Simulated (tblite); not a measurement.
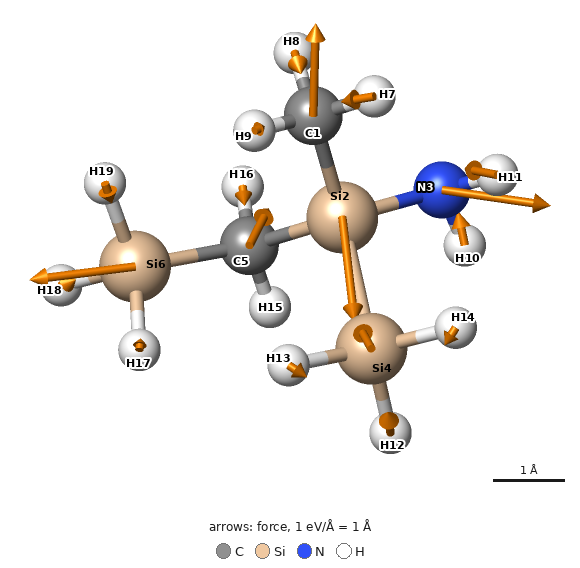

Starting geometry of C₂H₁₃NSi₃ with the computed forces as orange arrows. The picture is a ball-and-stick view, seen at a tilt.

Level of theory: GFN2-xTB geometry optimisation, gas phase in tblite. 

What follows when this structure is relaxed?

Answer. It isn't relaxed: the largest force vector, on Si2, is 1.68 eV/Å. The final displacements have little in common with the starting forces (cosine between the two patterns 0.27). The atom that moves furthest after the best rigid fit is H11 (0.30 Å). By element the largest moves are H 0.30 Å, Si 0.13 Å, C 0.08 Å, N 0.02 Å. Among the contacts that change: Si2–Si4 2.376 → 2.324 Å, C1–Si2 1.855 → 1.905 Å, C5–Si6 1.846 → 1.894 Å, Si2–C5 1.872 → 1.912 Å. Bond angles that change, for instance: Si2–N3–H11 110.4° → 119.0°, Si2–N3–H10 112.0° → 119.0°, Si2–C5–Si6 110.3° → 116.2°. After 54 geometry steps the energy has fallen by 0.302 eV.

The GFN2-xTB geometry optimisation behind this (19 atoms in its input) took 1.4 s on one thread of Intel Xeon at 2.5 GHz, with a peak memory of 0.18 GiB. The host was shared with other jobs, which can slow a run.
